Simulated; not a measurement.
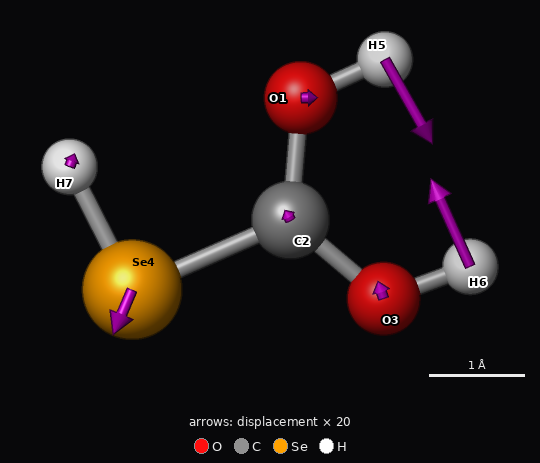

A relaxation of CH3O2Se (charge +1). The starting structure is drawn; purple arrows show the displacements, 20 times their true length. The two geometries are superimposed by the best rigid fit.

The picture is a ball-and-stick view, seen at a tilt.

The run was meant to prepare an end point of a later path (hydrogen shift) calculation, from a guessed geometry; whether the relaxed structure still is that end point isn't judged here.

Level of theory: RKS PBE0/def2-SVP. (no spin polarisation; force threshold 0.02 eV/Å; at most 50 steps)

**Atoms of which element are displaced furthest, and by how much?**

Hydrogen: up to 0.052 Å, against 0.026 Å for selenium.

**What happened in the run?**

After 5 geometry steps the energy has fallen by 0.024 eV. The largest force component goes from 0.7 to 0.0092 eV/Å. The largest moves after the best rigid fit, 0.052 Å, are those of H5 and H6. By element the largest moves are H 0.052 Å, Se 0.026 Å, O 0.010 Å, C 0.006 Å. Some distances before and after: Se4–H7 1.452 → 1.474 Å, C2–Se4 1.829 → 1.847 Å, O1–C2 1.289 → 1.285 Å. Among the angles between lasting bonds that change: C2–O3–H6 119.8° → 117.5°, C2–O1–H5 119.3° → 117.1°.

The PBE0/def2-SVP relaxation behind this (7 atoms in its input) took 14 s of wall time on 2 threads of AMD EPYC 7B13 (Zen 3), with a peak memory of 0.2 GiB. The command was `dft run input.yaml --threads 2 --pin off --max-ram 3072MiB --backend cpu --events-out ev --progress --plain --runs-dir out`. The host was shared, so the time is rough. The program was a development build.
